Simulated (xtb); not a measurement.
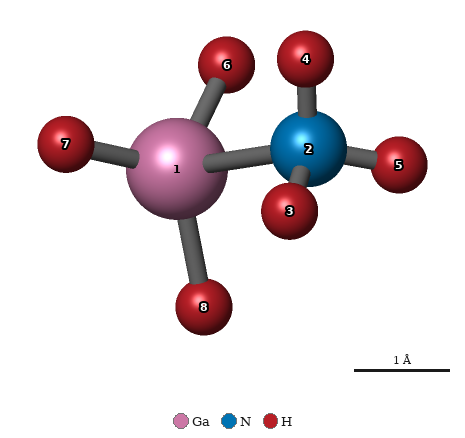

Fig. 1: The starting structure (ball-and-stick view, seen at a tilt; atoms are numbered from 1 in the order of the input). Sticks mark near contacts. Bond lengths as drawn: Ga–H 1.38 to 1.53 Å, Ga–N 2.12 Å and H–N 1.02 Å.

Geometry relaxation of GaNH6 (part 1 of 3)

GaNH6 (Ga(NH3)H3), computed with GFN-FF (xtb 6.7.1).

What the program printed
```
* xtb version 6.7.1
$$$$$$$$$$$$$$$$$$$$$$$$$$$$$$$$$$$$$$$$$$$$$$$$$$$$$$$$$$$$$$$$$$$$$$$$
 CONSTRAINTS & SCANS: DEBUG SECTION
$$$$$$$$$$$$$$$$$$$$$$$$$$$$$$$$$$$$$$$$$$$$$$$$$$$$$$$$$$$$$$$$$$$$$$$$
   ID    Z sym.   atoms
    1   31 Ga     1
    2    7 N      2
    3    1 H      3-8
$$$$$$$$$$$$$$$$$$$$$$$$$$$$$$$$$$$$$$$$$$$$$$$$$$$$$$$$$$$$$$$$$$$$$$$$

           -------------------------------------------------
          |                Calculation Setup                |
           -------------------------------------------------

          program call               : xtb mol.json --input xtb.inp --gfnff --ohess extreme -v
          coordinate file            : mol.json
          xtbhome directory          : .
          path for xtb               : [file]
          xcontrol input file        : xtb.inp
          omp threads                :                     1

          entering GFN-FF setup routine... 8

          ==================== Thresholds ====================
          CN  :   150.00000
          rep :   500.00000
          disp:  2500.00000
          HB1 :   250.00000
          HB2 :   450.00000

          Pauling EN used:
          Z : 1  EN :  2.20
          Z : 7  EN :  3.04
          Z :31  EN :  1.81
          electric field strengths (au): 0.000

           -------------------------------------------------
          |           Force Field Initialization            |
           -------------------------------------------------

          distances ...
          ----------------------------------------
          generating topology and atomic info file ...
          pair mat ...
          computing topology distances matrix with Floyd-Warshall algo ...
          making topology EEQ charges ...
          #fragments for EEQ constrain: 1
          ----------------------------------------
          generating topology and atomic info file ...
          pair mat ...
          computing topology distances matrix with Floyd-Warshall algo ...
          making topology EEQ charges ...
          #fragments for EEQ constrain: 1
          rings ...
          # BATM   18
          # H in HB   6

  atom   neighbors  erfCN metchar sp-hybrid imet pi  qest     coordinates
    1  Ga      4    3.43   0.07         3    1    0   0.025   -0.143056    0.258029   -2.128504
    2  N       4    3.44   0.00         3    0    0  -0.253   -0.134855    0.243705    1.872594
    3  H       1    0.98   0.00         0    0    0   0.076   -1.931625    0.298620    2.570602
    4  H       1    0.98   0.00         0    0    0   0.076    0.817926    1.769035    2.568542
    5  H       1    0.98   0.00         0    0    0   0.076    0.716902   -1.347086    2.552498
    6  H       1    0.96   0.01         0    0    0   0.000    2.710544    0.205438   -2.606662
    7  H       1    0.98   0.00         0    0    0   0.000   -1.385850    2.508706   -2.546708
    8  H       1    0.96   0.01         0    0    0   0.000   -1.616457   -2.186218   -2.607588

molecular fragment  # atoms  topo charge
       1             8             0.000

          #atoms :   8
          #bonds :   7

 bond atoms        type  in ring    R      R0    piBO    fqq  kbond(tot)  alp
Ga N      1    2      5    0     2.117   1.874   0.000   1.779  -0.097   0.518
Ga H      1    6      5    0     1.531   1.527   0.000   1.125  -0.074   0.473
Ga H      1    7      5    0     1.378   1.528   0.000   1.125  -0.074   0.473
Ga H      1    8      5    0     1.531   1.527   0.000   1.125  -0.074   0.473
N  H      2    3      1    0     1.020   0.921   0.000   1.047  -0.176   0.551
N  H      2    4      1    0     1.020   0.921   0.000   1.047  -0.176   0.551
N  H      2    5      1    0     1.020   0.921   0.000   1.047  -0.176   0.551
          #angl  :   12

 angle atoms        phi0    phi      FC  pi rings
    1    6    2   109.500  99.389   0.046 F   0
    1    7    2   109.500  99.475   0.046 F   0
    1    7    6   109.500 117.365   0.038 F   0
    1    8    2   109.500  99.414   0.046 F   0
    1    8    6   109.500 117.345   0.038 F   0
    1    8    7   109.500 117.406   0.038 F   0
    2    3    1   104.000 111.097   0.055 F   0
    2    4    1   104.000 111.043   0.055 F   0
    2    4    3   104.000 107.891   0.224 F   0
    2    5    1   104.000 110.882   0.055 F   0
    2    5    3   104.000 107.905   0.224 F   0
    2    5    4   104.000 107.881   0.224 F   0
 torsion atoms        nrot   rings    phi0    phi      FC
    1    2    6    3   3      0     180.000 179.261   0.302
    1    2    6    4   3      0     180.000  59.179   0.302
    1    2    6    5   3      0     180.000  60.747   0.302
    1    2    7    3   3      0     180.000  59.265   0.302
    1    2    7    4   3      0     180.000  60.816   0.302
    1    2    7    5   3      0     180.000 179.257   0.302
    1    2    8    3   3      0     180.000  60.781   0.302
    1    2    8    4   3      0     180.000 179.137   0.302
    1    2    8    5   3      0     180.000  59.211   0.302
 out-of-plane atoms          phi0    phi      FC
          #tors  :   9
          #nmol  :   1
          #optfrag :   1

 GFN-FF setup done.

           -------------------------------------------------
          |                   G F N - F F                   |
          |          A general generic force-field          |
          |                  Version 1.0.3                  |
           -------------------------------------------------
          Number of HB bonds (bound hydrogen)     0
          Number of HB bonds (unbound hydrogen)   0
          Number of XB bonds                      0

 E+G (total)                   0 d,  0 h,  0 min,  0.000 sec
 distance/D3 list               ...        0 min,  0.000 sec (  1.112%)
 non bonded repulsion           ...        0 min,  0.000 sec ( 16.809%)
 dCN                            ...        0 min,  0.000 sec (  8.228%)
 EEQ energy and q               ...        0 min,  0.000 sec (  9.694%)
 D3                             ...        0 min,  0.000 sec ( 11.122%)
 EEQ gradient                   ...        0 min,  0.000 sec (  2.919%)
 bonds                          ...        0 min,  0.000 sec ( 10.023%)
 bend and torsion               ...        0 min,  0.000 sec ( 12.600%)
 bonded ATM                     ...        0 min,  0.000 sec (  5.386%)
 HB/XB (incl list setup)        ...        0 min,  0.000 sec ( 10.178%)

         :::::::::::::::::::::::::::::::::::::::::::::::::::::
         ::                     SUMMARY                     ::
         :::::::::::::::::::::::::::::::::::::::::::::::::::::
         :: total energy              -0.800034062012 Eh    ::
         :: gradient norm              0.089203776011 Eh/a0 ::
         ::.................................................::
         :: bond energy               -0.823833884923 Eh    ::
         :: angle energy               0.002507748136 Eh    ::
         :: torsion energy             0.000000690148 Eh    ::
         :: repulsion energy           0.038596420626 Eh    ::
         :: electrostat energy        -0.015065287578 Eh    ::
         :: dispersion energy         -0.002231288117 Eh    ::
         :: HB energy                  0.000000000000 Eh    ::
         :: XB energy                  0.000000000000 Eh    ::
         :: bonded atm energy         -0.000008460305 Eh    ::
         :: external energy            0.000000000000 Eh    ::
         :: add. restraining           0.000000000000 Eh    ::
         :: total charge               0.000000000000 e     ::
         ::.................................................::
         :: atomisation energy         0.000000000000 Eh    ::
         :::::::::::::::::::::::::::::::::::::::::::::::::::::

      -----------------------------------------------------------
     |                   =====================                   |
     |                        A N C O P T                        |
     |                   =====================                   |
     |               Approximate Normal Coordinate               |
     |                Rational Function Optimizer                |
      -----------------------------------------------------------
      -----------------------------------------------------------
     |                   =====================                   |
     |                        A N C O P T                        |
     |                   =====================                   |
     |               Approximate Normal Coordinate               |
     |                Rational Function Optimizer                |
      -----------------------------------------------------------

          ...................................................
          :                      SETUP                      :
          :.................................................:
          :   optimization level           extreme          :
          :   max. optcycles                   200          :
          :   ANC micro-cycles                  20          :
          :   degrees of freedom                18          :
          :.................................................:
          :   RF solver                   davidson          :
          :   write xtbopt.log                true          :
          :   linear?                        false          :
          :   energy convergence         0.5000000E-07 Eh   :
          :   grad. convergence          0.5000000E-04 Eh/α :
          :   maxmium RF displ.          2.0000000          :
          :   Hlow (freq-cutoff)         0.1000000E-01      :
          :   Hmax (freq-cutoff)         5.0000000          :
          :   S6 in model hess.         20.0000000          :
          ...................................................

generating ANC from exact Hessian ...
Using GFN-FF Lindh-Hessian
 Shifting diagonal of input Hessian by    9.4411041401689863E-003
 Lowest  eigenvalues of input Hessian
    0.000000    0.000000    0.000000    0.000000    0.000000    0.000000
    0.010000    0.016019    0.018121    0.025789    0.046959    0.054391
    0.064069    0.079651    0.154106    0.285012    0.417064    0.417092
 Highest eigenvalues
    0.441831    0.572507    0.882847    1.189278    1.673351    1.674956

........................................................................
.............................. CYCLE    1 ..............................
........................................................................
 * total energy  :    -0.8000341 Eh     change        0.0000000E+00 Eh
   gradient norm :     0.0892038 Eh/α   predicted     0.0000000E+00 (   0.00%)
   displ. norm   :     0.2161973 α      lambda       -0.1512522E-01
   maximum displ.:     0.1385421 α      in ANC's #10, #9, #15, ...

........................................................................
.............................. CYCLE    2 ..............................
........................................................................
 * total energy  :    -0.8116557 Eh     change       -0.1162165E-01 Eh
   gradient norm :     0.0490978 Eh/α   predicted    -0.7916094E-02 ( -31.88%)
   displ. norm   :     0.2861649 α      lambda       -0.9418674E-02
   maximum displ.:     0.1657042 α      in ANC's #4, #10, #9, ...

........................................................................
.............................. CYCLE    3 ..............................
........................................................................
 * total energy  :    -0.8159861 Eh     change       -0.4330397E-02 Eh
   gradient norm :     0.0199109 Eh/α   predicted    -0.5094985E-02 (  17.66%)
   displ. norm   :     0.1048223 α      lambda       -0.1043325E-02
   maximum displ.:     0.0904979 α      in ANC's #4, #9, #10, ...

........................................................................
.............................. CYCLE    4 ..............................
........................................................................
 * total energy  :    -0.8167214 Eh     change       -0.7353113E-03 Eh
   gradient norm :     0.0090147 Eh/α   predicted    -0.5273955E-03 ( -28.28%)
   displ. norm   :     0.1276728 α      lambda       -0.4585851E-03
   maximum displ.:     0.1181253 α      in ANC's #4, #3, #15, ...

........................................................................
.............................. CYCLE    5 ..............................
........................................................................
 * total energy  :    -0.8169660 Eh     change       -0.2445896E-03 Eh
   gradient norm :     0.0020632 Eh/α   predicted    -0.2330304E-03 (  -4.73%)
   displ. norm   :     0.0221411 α      lambda       -0.2214218E-04
   maximum displ.:     0.0181749 α      in ANC's #3, #4, #10, ...

........................................................................
.............................. CYCLE    6 ..............................
........................................................................
 * total energy  :    -0.8169846 Eh     change       -0.1854786E-04 Eh
   gradient norm :     0.0015084 Eh/α   predicted    -0.1107678E-04 ( -40.28%)
   displ. norm   :     0.1047415 α      lambda       -0.4801519E-04
   maximum displ.:     0.0954832 α      in ANC's #3, #10, #9, ...

........................................................................
.............................. CYCLE    7 ..............................
........................................................................
 * total energy  :    -0.8170134 Eh     change       -0.2879974E-04 Eh
   gradient norm :     0.0012904 Eh/α   predicted    -0.2412618E-04 ( -16.23%)
   displ. norm   :     0.0093419 α      lambda       -0.4474103E-05
   maximum displ.:     0.0065812 α      in ANC's #4, #10, #7, ...

........................................................................
.............................. CYCLE    8 ..............................
........................................................................
 * total energy  :    -0.8170170 Eh     change       -0.3625135E-05 Eh
   gradient norm :     0.0002502 Eh/α   predicted    -0.2236709E-05 ( -38.30%)
   displ. norm   :     0.0015598 α      lambda       -0.1635756E-06
   maximum displ.:     0.0008981 α      in ANC's #3, #13, #7, ...

........................................................................
.............................. CYCLE    9 ..............................
........................................................................
 * total energy  :    -0.8170171 Eh     change       -0.1515397E-06 Eh
   gradient norm :     0.0001221 Eh/α   predicted    -0.8063560E-07 ( -46.79%)
   displ. norm   :     0.0015422 α      lambda       -0.6195096E-07
   maximum displ.:     0.0007540 α      in ANC's #9, #3, #4, ...

........................................................................
.............................. CYCLE   10 ..............................
........................................................................
 * total energy  :    -0.8170172 Eh     change       -0.5967392E-07 Eh
   gradient norm :     0.0000728 Eh/α   predicted    -0.3052525E-07 ( -48.85%)
   displ. norm   :     0.0009403 α      lambda       -0.2327928E-07
   maximum displ.:     0.0005595 α      in ANC's #9, #5, #7, ...

........................................................................
.............................. CYCLE   11 ..............................
........................................................................
 * total energy  :    -0.8170172 Eh     change       -0.1787975E-07 Eh
   gradient norm :     0.0000211 Eh/α   predicted    -0.1086979E-07 ( -39.21%)
   displ. norm   :     0.0005399 α      lambda       -0.6108565E-08
   maximum displ.:     0.0003883 α      in ANC's #4, #5, #9, ...

   *** GEOMETRY OPTIMIZATION CONVERGED AFTER 11 ITERATIONS ***

------------------------------------------------------------------------
 total energy gain   :        -0.0169832 Eh      -10.6571 kcal/mol
 total RMSD          :         0.2095451 a0        0.1109 Å
 total power (kW/mol):        -4.0535688 (step)********** (real)
------------------------------------------------------------------------
```

The xtb run behind this (8 atoms in its input) took 0.03 s of wall time on one thread of Intel Xeon Platinum 8375C (Ice Lake). Command: `xtb mol.json --input xtb.inp --gfnff --ohess extreme -v | tee out.txt`. The host was shared with other jobs, which can slow a run.
